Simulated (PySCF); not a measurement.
# Core-level calculation of CH7BClNSi

The run: core-level calculation of CH7BClNSi. Method and program: delta-SCF UKS HF, pcX-2 on the ionised atom, pcseg-1 elsewhere, spin-free X2C (PySCF 2.14.0).

Figures and captions count atoms from 1; the log counts them from 0 in places.

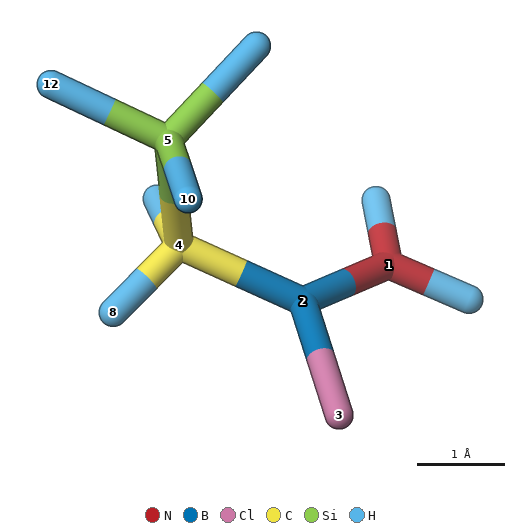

**Figure 1.** The structure as given in the input (stick view, seen at a tilt; atoms are numbered from 1 in the order of the input). Bond lengths as drawn: B–C 1.57 Å, B–Cl 1.79 Å, B–N 1.39 Å, C–H 1.10 Å, C–Si 1.89 Å, H–N 1.01 Å and H–Si 1.49 to 1.50 Å.

Summary:

- outcome: converged
- hardware: 1 CPU thread, shared host
- wall time: 30 s
- peak memory: 0.59 GiB

Remarks:

The core-hole state is spin-contaminated.

The input:
```
{"job": {"kind": "xps", "xc": "HF"}, "charge": 0, "multiplicity": 1}
N     -2.002301     0.218711     0.686954
B     -1.003660    -0.580323     0.134289
Cl    -1.462535    -1.630379    -1.238785
C      0.486210    -0.563221     0.616309
Si     1.567838     0.485075    -0.521045
H     -1.832892     0.848104     1.459785
H     -2.951936     0.224660     0.339304
H      0.906969    -1.581871     0.606206
H      0.582911    -0.162022     1.639068
H      1.570520    -0.067020    -1.908300
H      1.052198     1.889328    -0.568516
H      2.976939     0.524890    -0.018896
```

The first line tells a small driver script what to run in PySCF; the rest is the geometry in Å.

Launch command:
```bash
OMP_NUM_THREADS=1 python <driver script> task.json out
```

The program's output:
```
ground state, core basis on atom 0 (N), 144 functions
  cycle   1  E = -871.36012450  |g| = 3.97e-01
  cycle   2  E = -871.41772297  |g| = 1.27e-01
  cycle   3  E = -871.42310021  |g| = 4.69e-02
  cycle   4  E = -871.42393084  |g| = 8.89e-03
  cycle   5  E = -871.42396399  |g| = 2.41e-03
  cycle   6  E = -871.42396738  |g| = 8.65e-04
  cycle   7  E = -871.42396777  |g| = 2.45e-04
  E(ground) = -871.42396777 Eh
hole in N 1s of atom 0
  cycle   1  E = -855.84658693  |g| = 1.84e+00
  cycle   2  E = -856.28495012  |g| = 9.72e-01
  cycle   3  E = -856.53081493  |g| = 1.01e-01
[... 5 cycles left out ...]
  E(ion) = -856.53522615 Eh   <S^2> = 0.7737   hole on atom = 1.000   binding energy = 405.143 eV
ground state, core basis on atom 1 (B), 144 functions
[... 4 cycles left out ...]
  E(ground) = -871.41058671 Eh
hole in B 1s of atom 1
[... 12 cycles left out ...]
  E(ion) = -864.16425664 Eh   <S^2> = 0.8712   hole on atom = 1.000   binding energy = 197.183 eV
ground state, core basis on atom 2 (Cl), 155 functions
[... 5 cycles left out ...]
  E(ground) = -871.59652308 Eh
hole in Cl 1s of atom 2
[... 8 cycles left out ...]
  E(ion) = -767.62174553 Eh   <S^2> = 0.7526   hole on atom = 1.000   binding energy = 2829.298 eV
hole in Cl 2p of atom 2
[... 8 cycles left out ...]
  E(ion) = -864.03487913 Eh   <S^2> = 0.7577   hole on atom = 1.001   binding energy = 205.763 eV
  2p3/2 = 205.210 eV   2p1/2 = 206.816 eV
ground state, core basis on atom 3 (C), 144 functions
[... 4 cycles left out ...]
  E(ground) = -871.41314180 Eh
hole in C 1s of atom 3
[... 9 cycles left out ...]
  E(ion) = -860.76500273 Eh   <S^2> = 0.7818   hole on atom = 1.000   binding energy = 289.751 eV
ground state, core basis on atom 4 (Si), 155 functions
[... 5 cycles left out ...]
  E(ground) = -871.47999354 Eh
hole in Si 1s of atom 4
[... 8 cycles left out ...]
  cycle   9  E = -803.59149603  |g| = 2.74e-04
  E(ion) = -803.59149603 Eh   <S^2> = 0.7550   hole on atom = 1.000   binding energy = 1847.340 eV
hole in Si 2p of atom 4
  cycle   1  E = -867.25300122  |g| = 1.20e+00
  cycle   2  E = -867.54334870  |g| = 3.94e-01
  cycle   3  E = -867.57129269  |g| = 2.89e-02
  cycle   4  E = -867.57184040  |g| = 1.14e-02
  cycle   5  E = -867.57197848  |g| = 5.84e-03
  cycle   6  E = -867.57204497  |g| = 3.18e-03
  cycle   7  E = -867.57206773  |g| = 1.51e-03
  cycle   8  E = -867.57207410  |g| = 5.47e-04
  cycle   9  E = -867.57207479  |g| = 2.20e-04
  E(ion) = -867.57207479 Eh   <S^2> = 0.7610   hole on atom = 1.002   binding energy = 106.340 eV
  2p3/2 = 106.145 eV   2p1/2 = 106.739 eV
```

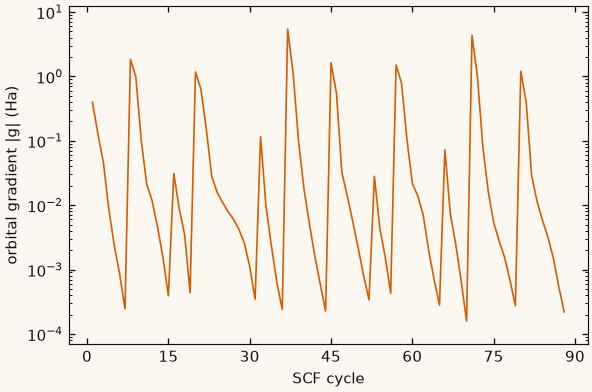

**Figure 2.** Convergence of the self-consistent field: orbital gradient |g| against the SCF cycle. All cycles printed in the log are drawn one after another.

Hardware used: one thread of Arm Neoverse V1. The machine was shared with other jobs.
